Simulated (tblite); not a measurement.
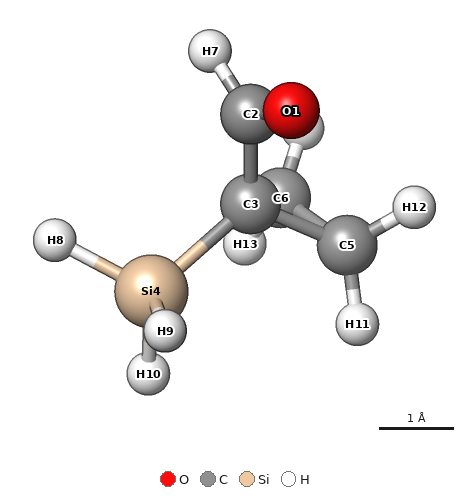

The structure as given in the input (ball-and-stick view, seen at a tilt; atoms are numbered from 1 in the order of the input). Bond lengths as drawn: C–C 1.48 to 1.52 Å, C–H 1.08 to 1.11 Å, C–O 1.21 Å, C–Si 1.88 Å and H–Si 1.47 to 1.50 Å.

C$_{4}$H$_{8}$OSi: geometry relaxation (part 1 of 2)

C$_{4}$H$_{8}$OSi, SMILES O=CC1([SiH3])CC1, computed with GFN2-xTB geometry optimisation, gas phase (tblite 0.8.0).

Input file:
```
{"job": {"kind": "relax", "xc": "GFN2-xTB", "basis": "xTB"}, "charge": 0, "multiplicity": 1}
O     -1.338900     2.079100     0.638100
C     -0.878500     1.030800     1.029500
C     -0.152100     0.103000     0.129600
Si     1.661500     0.561900    -0.057900
C     -0.876600    -0.467500    -1.071400
C     -0.549800    -1.358500     0.082900
H     -0.957800     0.714600     2.089800
H      2.296600     0.601100     1.299900
H      1.852700     1.859000    -0.722500
H      2.357500    -0.489100    -0.840600
H     -0.339200    -0.623900    -2.009300
H     -1.918800    -0.193700    -1.231800
H      0.209700    -2.116800    -0.057200
H     -1.367000    -1.700500     0.698700
```

The first line tells a small driver script what to run in tblite; the rest is the geometry in Å.

Run as:
```bash
OMP_NUM_THREADS=1 python <driver script> task.json out
```

The program's output:
```
step      E/eV     max force
  0    -500.28769    1.001
  1    -500.31657    0.805
  2    -500.32901    0.385
  3    -500.33407    0.195
  4    -500.33797    0.140
  5    -500.33987    0.136
  6    -500.34257    0.139
  7    -500.34447    0.125
  8    -500.34585    0.081
  9    -500.34666    0.086
 10    -500.34723    0.076
 11    -500.34763    0.047
 12    -500.34794    0.046
 13    -500.34816    0.035
 14    -500.34831    0.032
 15    -500.34842    0.028
 16    -500.34851    0.025
 17    -500.34860    0.024
 18    -500.34868    0.022
 19    -500.34877    0.022
 20    -500.34888    0.032
 21    -500.34901    0.031
 22    -500.34914    0.032
 23    -500.34924    0.029
 24    -500.34930    0.017
 25    -500.34936    0.020
 26    -500.34942    0.018
 27    -500.34946    0.022
 28    -500.34950    0.019
 29    -500.34953    0.014
 30    -500.34956    0.016
 31    -500.34960    0.017
 32    -500.34964    0.022
 33    -500.34967    0.019
 34    -500.34970    0.015
 35    -500.34973    0.016
 36    -500.34976    0.014
 37    -500.34980    0.018
 38    -500.34984    0.019
 39    -500.34990    0.025
 40    -500.35000    0.028
 41    -500.35010    0.028
 42    -500.35021    0.030
 43    -500.35035    0.039
 44    -500.35061    0.066
 45    -500.35107    0.098
 46    -500.35169    0.100
 47    -500.35250    0.131
 48    -500.35208    0.268
 49    -500.35246    0.461
 50    -500.35404    0.134
 51    -500.35531    0.072
 52    -500.35681    0.130
 53    -500.35342    0.869
 54    -500.35988    0.127
 55    -500.36204    0.112
 56    -500.36257    1.175
 57    -500.37068    0.117
 58    -500.37541    0.128
 59    -500.37199    1.471
 60    -500.38402    0.201
 61    -500.38933    0.273
 62    -500.39327    1.575
 63    -500.40566    0.310
 64    -500.41393    0.375
 65    -500.42626    0.941
 66    -500.43780    0.498
 67    -500.44329    0.385
 68    -500.44937    0.718
 69    -500.45514    0.363
 70    -500.46363    0.192
 71    -500.47309    0.622
 72    -500.47895    0.383
 73    -500.48338    0.309
 74    -500.48982    0.311
 75    -500.49237    0.241
 76    -500.49651    0.229
 77    -500.49950    0.151
 78    -500.50280    0.247
 79    -500.50607    0.136
 80    -500.50882    0.177
 81    -500.51202    0.172
 82    -500.51444    0.148
 83    -500.51690    0.150
 84    -500.51919    0.114
 85    -500.52122    0.091
 86    -500.52294    0.109
 87    -500.52405    0.203
 88    -500.52620    0.158
 89    -500.52784    0.163
 90    -500.53114    0.117
 91    -500.53195    0.097
 92    -500.53279    0.051
 93    -500.53300    0.094
 94    -500.53315    0.057
 95    -500.53336    0.036
 96    -500.53363    0.044
 97    -500.53391    0.039
 98    -500.53411    0.047
 99    -500.53424    0.037
100    -500.53436    0.033
101    -500.53448    0.026
102    -500.53460    0.025
103    -500.53471    0.026
104    -500.53484    0.031
105    -500.53502    0.039
106    -500.53525    0.043
107    -500.53542    0.035
108    -500.53551    0.025
109    -500.53558    0.023
110    -500.53568    0.028
111    -500.53584    0.033
112    -500.53605    0.036
113    -500.53620    0.022
114    -500.53627    0.019
115    -500.53631    0.023
116    -500.53637    0.021
117    -500.53645    0.027
118    -500.53652    0.020
119    -500.53657    0.023
120    -500.53659    0.023
121    -500.53663    0.024
122    -500.53671    0.030
123    -500.53684    0.041
124    -500.53703    0.042
125    -500.53720    0.027
126    -500.53728    0.029
127    -500.53733    0.028
128    -500.53739    0.025
129    -500.53751    0.027
130    -500.53766    0.031
131    -500.53780    0.022
132    -500.53786    0.017
133    -500.53789    0.015
134    -500.53791    0.013
135    -500.53793    0.013
136    -500.53795    0.011
137    -500.53797    0.008
```

Trajectory as extended XYZ (Å, eV, eV/Å), 16 of the 138 frames kept, from step=0 to step=137:
```
14
Properties=species:S:1:pos:R:3:forces:R:3 step=0 energy=-500.28769
O    -1.3389    2.0791    0.6381    0.1410  -0.3520   0.4850
C    -0.8785    1.0308    1.0295   -0.2200   0.3350  -0.7320
C    -0.1521    0.1030    0.1296   -0.4560  -0.7040  -0.0620
Si    1.6615    0.5619   -0.0579    0.9690   0.0710   0.2420
C    -0.8766   -0.4675   -1.0714   -0.0270   0.0420  -0.2310
C    -0.5498   -1.3585    0.0829    0.0910   0.1700  -0.0440
H    -0.9578    0.7146    2.0898    0.0420   0.0510  -0.0740
H     2.2966    0.6011    1.2999   -0.3000  -0.0150  -0.4530
H     1.8527    1.8590   -0.7225   -0.1550  -0.1590   0.0840
H     2.3575   -0.4891   -0.8406   -0.2720   0.1810   0.1420
H    -0.3392   -0.6239   -2.0093   -0.0970   0.1580   0.3490
H    -1.9188   -0.1937   -1.2318    0.2830   0.0260   0.1100
H     0.2097   -2.1168   -0.0572    0.0420   0.1180   0.0430
H    -1.3670   -1.7005    0.6987   -0.0400   0.0790   0.1410
14
Properties=species:S:1:pos:R:3:forces:R:3 step=9 energy=-500.34666
O    -1.3367    2.0821    0.6569    0.0300  -0.0210  -0.0020
C    -0.8765    1.0226    0.9926   -0.0320  -0.0010   0.0270
C    -0.1516    0.0852    0.1141    0.0750   0.0410   0.0040
Si    1.6835    0.5583   -0.0471    0.0390   0.0080  -0.0010
C    -0.8710   -0.4745   -1.0793    0.0120   0.0150   0.0160
C    -0.5515   -1.3603    0.0860   -0.0060   0.0100  -0.0290
H    -0.9366    0.6918    2.0515    0.0010  -0.0060   0.0350
H     2.2715    0.6003    1.2949   -0.0300  -0.0090  -0.0200
H     1.8122    1.8506   -0.7142   -0.0420  -0.0070   0.0100
H     2.3223   -0.4951   -0.8403   -0.0300  -0.0020   0.0080
H    -0.3250   -0.6058   -2.0014   -0.0170  -0.0410  -0.0130
H    -1.8977   -0.1686   -1.2179   -0.0060  -0.0080  -0.0490
H     0.2207   -2.1057   -0.0422   -0.0210   0.0020   0.0310
H    -1.3641   -1.6815    0.7242    0.0280   0.0180  -0.0170
14
Properties=species:S:1:pos:R:3:forces:R:3 step=18 energy=-500.34868
O    -1.3307    2.0812    0.6645    0.0110   0.0130   0.0030
C    -0.8723    1.0201    0.9966   -0.0200  -0.0080  -0.0030
C    -0.1463    0.0879    0.1122    0.0100   0.0090   0.0000
Si    1.6868    0.5602   -0.0493   -0.0070   0.0040  -0.0100
C    -0.8656   -0.4733   -1.0823    0.0030   0.0050   0.0000
C    -0.5498   -1.3560    0.0855   -0.0080   0.0050  -0.0030
H    -0.9356    0.6854    2.0551    0.0130  -0.0130  -0.0020
H     2.2651    0.5970    1.2957    0.0050   0.0010  -0.0130
H     1.7926    1.8560   -0.7134    0.0000  -0.0140   0.0080
H     2.3124   -0.5008   -0.8425   -0.0010   0.0200   0.0030
H    -0.3222   -0.6180   -2.0045    0.0140  -0.0050   0.0130
H    -1.8910   -0.1665   -1.2312   -0.0010  -0.0080  -0.0060
H     0.2189   -2.1059   -0.0347   -0.0150  -0.0010   0.0110
H    -1.3630   -1.6677    0.7260   -0.0040  -0.0090  -0.0010
14
Properties=species:S:1:pos:R:3:forces:R:3 step=27 energy=-500.34946
O    -1.3188    2.0889    0.6802    0.0120   0.0070  -0.0060
C    -0.8701    1.0201    1.0002   -0.0200  -0.0100  -0.0010
C    -0.1497    0.0885    0.1115    0.0100   0.0000   0.0020
Si    1.6824    0.5639   -0.0523    0.0050   0.0030  -0.0100
C    -0.8619   -0.4764   -1.0854    0.0050  -0.0060   0.0000
C    -0.5565   -1.3544    0.0886   -0.0010  -0.0040   0.0000
H    -0.9333    0.6737    2.0549   -0.0030   0.0000   0.0100
H     2.2700    0.5967    1.2881    0.0010   0.0040   0.0030
H     1.7819    1.8614   -0.7130   -0.0010  -0.0070   0.0050
H     2.3112   -0.4912   -0.8495   -0.0030   0.0060  -0.0070
H    -0.3049   -0.6291   -1.9981   -0.0030   0.0060  -0.0060
H    -1.8856   -0.1721   -1.2501    0.0060   0.0000   0.0060
H     0.2087   -2.1088   -0.0229    0.0020  -0.0020   0.0030
H    -1.3741   -1.6617    0.7257   -0.0100   0.0040   0.0000
14
Properties=species:S:1:pos:R:3:forces:R:3 step=37 energy=-500.34980
O    -1.3024    2.0934    0.6822    0.0120   0.0030  -0.0020
C    -0.8686    1.0182    1.0020   -0.0150  -0.0070  -0.0070
C    -0.1483    0.0843    0.1153   -0.0040   0.0030  -0.0020
Si    1.6814    0.5653   -0.0542    0.0060   0.0040  -0.0020
C    -0.8568   -0.4792   -1.0851   -0.0030   0.0020   0.0040
C    -0.5591   -1.3572    0.0905    0.0040   0.0040   0.0110
H    -0.9457    0.6683    2.0549   -0.0050  -0.0010  -0.0040
H     2.2733    0.6002    1.2838    0.0070  -0.0060   0.0070
H     1.7750    1.8646   -0.7104   -0.0050   0.0110  -0.0030
H     2.3084   -0.4815   -0.8627    0.0040  -0.0080  -0.0020
H    -0.2979   -0.6303   -1.9972   -0.0020   0.0000   0.0070
H    -1.8797   -0.1738   -1.2515   -0.0010   0.0030  -0.0040
H     0.2036   -2.1154   -0.0120    0.0000   0.0000  -0.0090
H    -1.3838   -1.6575    0.7220    0.0010  -0.0090   0.0060
14
Properties=species:S:1:pos:R:3:forces:R:3 step=46 energy=-500.35169
O    -1.1735    2.1342    0.6776    0.0310  -0.0150   0.0550
C    -0.8667    1.0154    0.9982   -0.0420   0.0150   0.0050
C    -0.1359    0.0629    0.1437    0.0300   0.0610  -0.0670
Si    1.6809    0.5799   -0.0658    0.0270   0.0050  -0.0460
C    -0.8425   -0.4892   -1.0659   -0.0370  -0.0170  -0.0270
C    -0.5661   -1.3706    0.1105    0.0270  -0.0020  -0.0140
H    -1.0894    0.6362    2.0199   -0.0250   0.0160  -0.0150
H     2.3145    0.5858    1.2541   -0.0020   0.0070   0.0020
H     1.7201    1.9015   -0.6930    0.0070  -0.0910   0.0410
H     2.3028   -0.4405   -0.9176   -0.0220   0.0430   0.0250
H    -0.2759   -0.6448   -1.9720    0.0130  -0.0100  -0.0040
H    -1.8564   -0.1669   -1.2479   -0.0490   0.0070   0.0120
H     0.1835   -2.1384   -0.0008    0.0560  -0.0290   0.0260
H    -1.3960   -1.6661    0.7369   -0.0130   0.0100   0.0070
14
Properties=species:S:1:pos:R:3:forces:R:3 step=55 energy=-500.36204
O    -1.0077    2.1781    0.7119    0.0290  -0.0540   0.0940
C    -0.8703    1.0134    0.9887   -0.0320   0.0790  -0.0080
C    -0.1266    0.0503    0.1567   -0.0300   0.0170   0.0290
Si    1.6790    0.5875   -0.0749    0.0170  -0.0080   0.0200
C    -0.8425   -0.5070   -1.0516    0.0150   0.0060   0.0160
C    -0.5638   -1.3821    0.1281    0.0130   0.0190   0.0130
H    -1.2824    0.6091    1.9419    0.0020  -0.0150  -0.1100
H     2.3648    0.5655    1.2178   -0.0360  -0.0020   0.0280
H     1.6651    1.9175   -0.6618    0.0410   0.0730  -0.0300
H     2.2971   -0.3857   -0.9728    0.0160  -0.0570  -0.0480
H    -0.2643   -0.6632   -1.9510   -0.0330  -0.0130  -0.0110
H    -1.8493   -0.1629   -1.2430   -0.0050  -0.0790   0.0460
H     0.1883   -2.1509    0.0192   -0.0150   0.0210   0.0170
H    -1.3880   -1.6700    0.7686    0.0160   0.0140  -0.0550
14
Properties=species:S:1:pos:R:3:forces:R:3 step=64 energy=-500.41393
O    -0.7809    2.2349    0.8646    0.0240  -0.3650   0.0840
C    -0.8914    1.0354    0.9539   -0.0110   0.1650   0.0450
C    -0.1189    0.0722    0.1501    0.0640   0.0210   0.0320
Si    1.6957    0.5830   -0.0838    0.0040   0.1140  -0.1060
C    -0.8699   -0.5311   -1.0243    0.0300  -0.0040   0.0200
C    -0.5213   -1.3747    0.1496   -0.0290   0.0080   0.0560
H    -1.6009    0.5883    1.6922    0.0390   0.0430  -0.1790
H     2.3985    0.5214    1.2041   -0.1040  -0.0380  -0.0680
H     1.6754    1.9353   -0.6253    0.0960   0.0130  -0.0270
H     2.3054   -0.3567   -1.0384   -0.0730   0.0420   0.0860
H    -0.3304   -0.6799   -1.9472   -0.0020   0.0410  -0.0190
H    -1.8999   -0.2298   -1.1641    0.0480  -0.0410   0.0060
H     0.2565   -2.1163    0.0389   -0.0070   0.0270  -0.0130
H    -1.3185   -1.6824    0.8077   -0.0780  -0.0260   0.0820
```

Run time: the GFN2-xTB geometry optimisation behind this (14 atoms in its input) took 0.57 s (wall time) on one thread of Arm Neoverse V2, with a peak memory of 0.18 GiB. The host was shared with other jobs.
